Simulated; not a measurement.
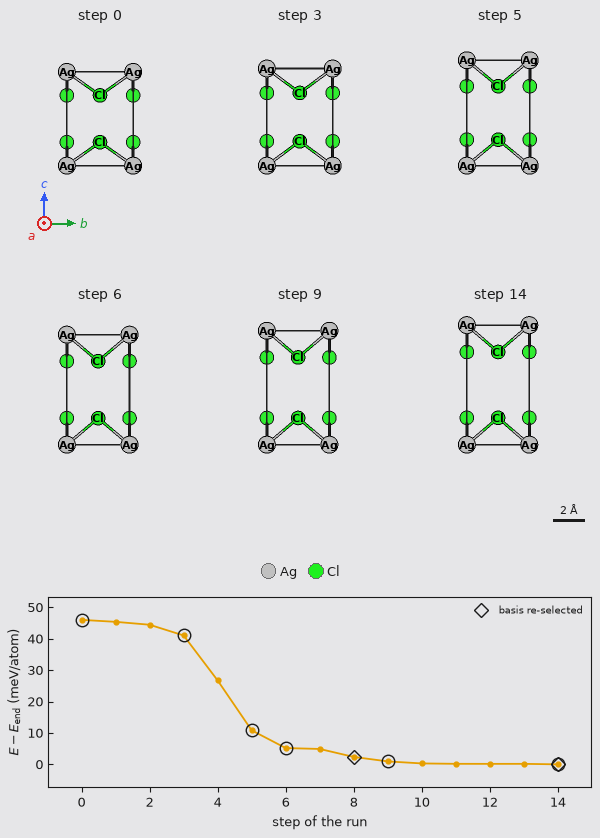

Frames of a relaxation of a crystal of AgCl4 (a generated structure, set up in P4/mmm), marked on the history of the run. A ball-and-stick model of the cell of the calculation, seen along the a axis.

The calculation used DFT PBE, scalar-relativistic, plane waves, PAW. Settings: plane-wave cutoff 420 eV; k-point mesh 8 × 8 × 6; occupations gaussian; smearing width 0.1 eV; no spin polarisation; cell and atoms relaxed; force threshold 0.01 eV/Å; at most 80 steps.

Question: Describe the path.

Answer: After 12 accepted moves (14 points after the start) the energy has fallen by 46.0 meV per atom. Largest force component: 0.054 eV/Å at the start, 0.0002 eV/Å at the end. Pressure: 0.44 GPa at the start and 0.00 GPa at the end. At 2 points the geometry stayed and the basis and grid were re-selected for the new cell (energy shift of 2.5 meV per atom at most each time). The largest moves relative to the cell, 0.20 Å, are those of Cl atoms. Ag stays in place. The volume changes by +13.2 %, with a = b 4.414 → 4.159 Å (−5.8 %), c 6.242 → 7.959 Å (+27.5 %). Among the contacts that change: Ag–Cl 2.703 → 2.742 Å. Bond angles that change, for instance: Ag–Cl–Ag 109.5° → 98.6°. The space group stays P4/mmm (No. 123). The run took 6.1 min on 1 thread of Arm Neoverse N1, on a shared host, peak memory 0.49 GiB. Energy changes below include the shifts from bases selected anew. From step 0 to 3: volume +2.2 %, energy −5.0 meV per atom. From step 3 to 5: Cl atoms move most (0.03 Å), volume −1.0 %, energy −30.2 meV per atom. From step 5 to 6: Cl atoms move most (0.04 Å), volume +3.6 %, energy −5.6 meV per atom. From step 6 to 9: Cl atoms move most (0.05 Å), volume +3.1 %, energy −4.2 meV per atom. From step 9 to 14: Cl atoms move most (0.08 Å), volume +4.6 %, energy −0.9 meV per atom.

| step | E − E(0), meV/atom | largest force component, eV/Å | pressure, GPa | volume, Å³/atom | note |
| --- | --- | --- | --- | --- | --- |
| 0 | 0.00 | 0.0544 | 0.44 | 24.324 |  |
| 1 | -0.63 | 0.0020 | 0.02 | 24.528 |  |
| 2 | -1.55 | 0.0309 | -0.23 | 24.706 |  |
| 3 | -4.97 | 0.0619 | -0.45 | 24.870 |  |
| 4 | -19.28 | 0.0734 | -0.31 | 24.856 |  |
| 5 | -35.17 | 0.0040 | 0.60 | 24.631 |  |
| 6 | -40.82 | 0.0079 | 0.06 | 25.527 |  |
| 7 | -41.10 | 0.0010 | 0.04 | 25.721 |  |
| 8 | -43.65 | 0.0019 | 0.22 | 25.721 | same geometry, new basis |
| 9 | -45.07 | 0.0018 | 0.07 | 26.326 |  |
| 10 | -45.71 | 0.0018 | 0.07 | 26.844 |  |
| 11 | -45.84 | 0.0010 | 0.01 | 27.226 |  |
| 12 | -45.85 | 0.0008 | 0.01 | 27.461 |  |
| 13 | -45.85 | 0.0001 | 0.00 | 27.526 |  |
| 14 | -46.01 | 0.0002 | 0.00 | 27.526 | same geometry, new basis |

Limits of the set-up: an odd number of electrons was run without spin polarisation, which fails if the electron would localise.
